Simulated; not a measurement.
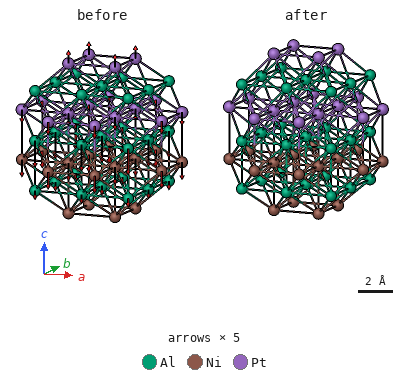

The structure of solid Al5Ni3Pt2 (a generated structure, set up in P4/mmm) (coarse preliminary run) before (left) and after (right) a relaxation, at one scale. The red arrows give the displacements (the part carried along by the change of the cell is left out), magnified 5 times.

A ball-and-stick model of the atoms within 5.8 Å of the atom that moves most (axes of the cell of the calculation), seen slightly off an axis.

Method: DFT PBE, scalar-relativistic, plane waves, PAW.

Input file:
```yaml
crystal:
  lattice:
    - [3.0398267, 0.0, 0.0]
    - [0.0, 3.0398267, 0.0]
    - [0.0, 0.0, 15.19913349]
  atoms:
    - { symbol: Al, position: [0.0, 0.0, 0.8] }
    - { symbol: Al, position: [0.0, 0.0, 0.0] }
    - { symbol: Al, position: [0.0, 0.0, 0.2] }
    - { symbol: Al, position: [0.0, 0.0, 0.4] }
    - { symbol: Al, position: [0.0, 0.0, 0.6] }
    - { symbol: Ni, position: [0.5, 0.5, 0.3], spin: 2.0 }
    - { symbol: Ni, position: [0.5, 0.5, 0.5], spin: 2.0 }
    - { symbol: Ni, position: [0.5, 0.5, 0.7], spin: 2.0 }
    - { symbol: Pt, position: [0.5, 0.5, 0.9] }
    - { symbol: Pt, position: [0.5, 0.5, 0.1] }
basis:
  ecutwfc: 420
kpoints:
  mp_grid: { grid: [6, 6, 1] }
hamiltonian:
  xc: pbe
scf:
  occupations: { method: gaussian, width: 0.1 }
  lower_state_search: "off"
output:
  forces: true
  stress: true
  eigenvalues: true
  populations: true
magnetization:
  spin_polarized: true
relax:
  adjacent_minimum: "off"
  f_tol: 0.04
  max_steps: 70
  cell: { stress_tol: 0.4 }
```

Launched with:
```bash
dft run input.yaml --threads 4 --pin off --max-ram 8192MiB --backend cpu --events-out ev --progress --plain --runs-dir out
```

> What changed between the two?

After 5 accepted moves (6 points after the start) the energy has fallen by 70.9 meV per atom. The largest force component goes from 1.2 to 0.01 eV/Å. Pressure: −6.38 GPa at the start and −0.09 GPa at the end. At 1 point the geometry stayed and the basis and grid were re-selected for the new cell (energy shift of 0.3 meV per atom at most each time). The largest moves relative to the cell, 0.33 Å, are those of Al1 and Al3. Al1 goes along −c. By element the largest moves are Al 0.33 Å, Ni 0.22 Å, Pt 0.17 Å. Cell: a = b 3.040 → 2.911 Å (−4.2 %), c 15.199 → 15.576 Å (+2.5 %). Volume −6.0 %. Among the contacts that change: Ni7–Ni8 3.040 → 2.895 Å, Al1–Al5 3.040 → 2.902 Å, Pt10–Pt10 3.040 → 2.911 Å, Al1–Al1 3.040 → 2.911 Å. The space group stays P4/mmm (No. 123). The program noted that the starting moments weren't kept. Cost: 42 s on 4 threads of Arm Neoverse V2, with other jobs on the host, peak memory 0.63 GiB.
